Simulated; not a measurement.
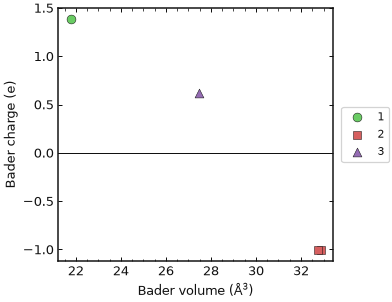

Bader charges of the atoms (positive: electrons lost), against the volumes of their basins.

System: RbCePd₂, space group P1, 4 atoms in the cell; a = 4.18 Å, b = 4.16 Å, c = 7.97 Å, α = 74.83°, β = 104.62°, γ = 119.93°.

DFT with PBE, PAW plane waves, spin-polarised, 5×5×3 k mesh, 420 eV cutoff.

> Which number is which element?

1 is Ce; 2 is Pd; 3 is Rb. The Bader charges are Ce +1.38 e, Rb +0.62 e and Pd −1.00 e.

The run may have settled in a state above the lowest, so this need not be the ground state. The structure was built from a prototype or by substitution, so it need not be a known phase.

Cost: the run behind this (4 atoms in its input) needed 2 min (wall time) on one thread of Arm Neoverse V1, with a peak memory of 0.51 GiB. The host was shared, so the time is rough. The program was a development build.
